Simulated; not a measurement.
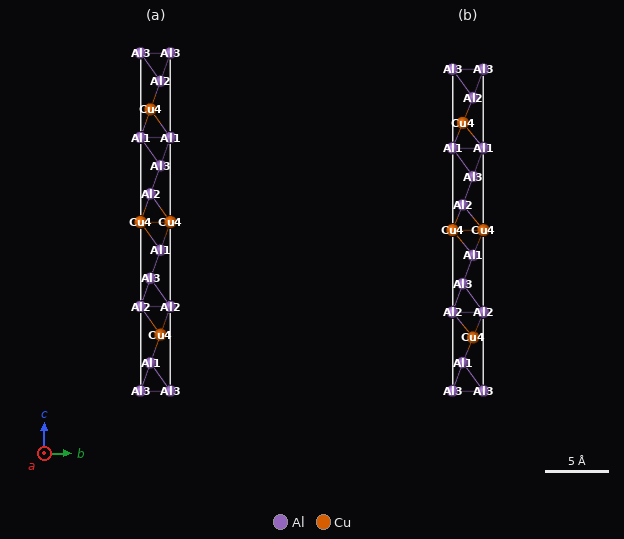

The structure of crystalline Al3Cu (a generated structure, set up in R-3m) (coarse preliminary run) before (left) and after (right) a relaxation, at one scale.

Style: ball-and-stick. Shown: the conventional cell (3 times the calculation's cell), along the a axis. Lengths and directions refer to the drawn axes.

Level of theory: DFT PBE, scalar-relativistic, plane waves, PAW. Set-up: plane-wave cutoff 420 eV; k-point mesh 6 × 6 × 6; occupations gaussian; smearing width 0.1 eV; no spin polarisation; cell and atoms relaxed; force threshold 0.04 eV/Å; at most 70 steps.

Q: What changed between the two?

A: The largest moves relative to the cell, 0.13 Å, are those of Al1 and Al2. Al1 goes along +c. Cu stays in place. The volume changes by +1.8 %, with a = b 2.763 → 2.856 Å (+3.4 %), c 27.068 → 25.767 Å (−4.8 %). Among the contacts that change: Al1–Cu4 2.763 → 2.606 Å, Al1–Al1 2.763 → 2.856 Å, Cu4–Cu4 2.763 → 2.856 Å, Al1–Al3 2.763 → 2.811 Å. The space group stays R-3m (No. 166). After 3 accepted moves (4 points after the start) the energy has fallen by 51.2 meV per atom. The largest force component goes from 0.83 to 0.0052 eV/Å. Pressure: 1.73 GPa at the start and 0.03 GPa at the end. The SCF was repeated once at an unchanged geometry on a basis and grid sized afresh for the cell, which shifted the energy by 0.4 meV per atom at most.

Run time: the PBE cell relaxation behind this (4 atoms in its input) took 41 s on one thread of Intel Xeon at 2.5 GHz (Skylake/Cascade Lake), with a peak memory of 0.37 GiB. Command: `dft run input.yaml --threads 1 --pin off --max-ram 2560MiB --backend cpu --events-out ev --progress --plain --runs-dir out`. The host was shared, and the program was a development build.
